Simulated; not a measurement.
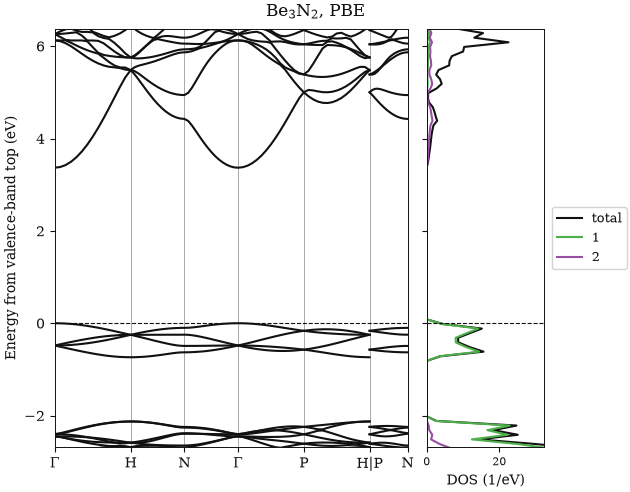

Band structure and density of states. Energies are counted from the top of the valence band. The partial curves are projected on Löwdin-orthogonalised atomic shells; they sum to less than the total at higher energies, where shells without a projector contribute.

Structure: Be3N2, space group I4_132, 10 atoms in the cell.

DFT PBE, scalar-relativistic, plane waves, PAW, no spin polarisation, 4×4×4 k mesh, 420 eV cutoff, Gaussian smearing of 0.02 eV.

Assign each number in the legend. The candidates: Be 2s, N 2p.

Answer. 1 is N 2p; 2 is Be 2s.

Read off the fundamental gap and say whether it is direct.

Answer. A wide-gap semiconductor or insulator. The gap along this path is 3.37 eV and direct: both edges lie at Γ.

The structure is an invented one, so it need not be a known or stable phase.

The PBE single point behind this (10 atoms in its input) needed 3.5 min (wall time) on one thread of Arm Neoverse V2, with a peak memory of 0.79 GiB. The host was shared, so the time is rough. The program was a development build.
